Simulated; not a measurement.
# Layer-resolved density of states of 1T-FeI₂ under 1T-NiTe₂

The density of states of 1T-FeI₂ under 1T-NiTe₂, projected onto the atoms of each layer (PBE-D3(BJ), 12 × 12 k-points in the plane). Symbols along the top name the layers, the dashed line is the Fermi level. The brightest or darkest 1 % of values share one colour.

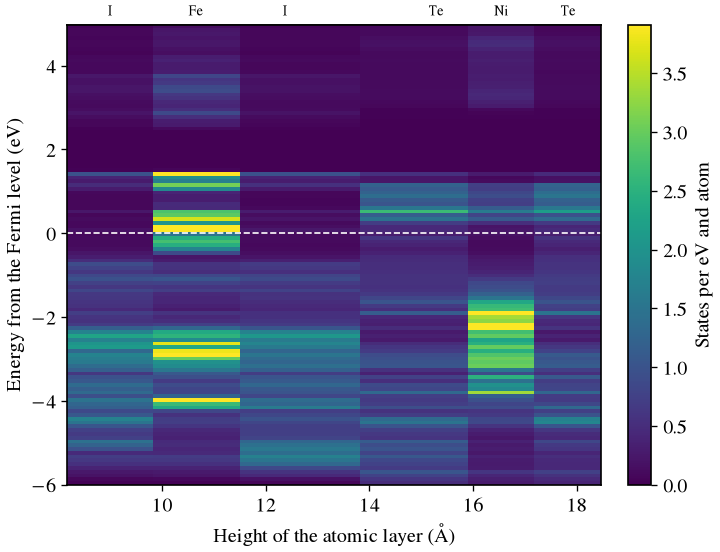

Within 1 eV of the Fermi level the Fe layer at 10.6 Å has the most states, 1.62 per eV and atom, and the I layer at 12.4 Å the fewest, 0.20. Spin–orbit coupling is left out. Both sheets share one cell in the plane, so at least one of them is strained.

Values given without a source come from calculations.

The run (SCF, bands and DOS, PBE-D3(BJ), spin-polarised, FeNiTe2I2, 6 atoms, k-mesh 12×12×1, cutoff 420 eV) took 1.7 min on 4 threads of Arm Neoverse V1, shared host.
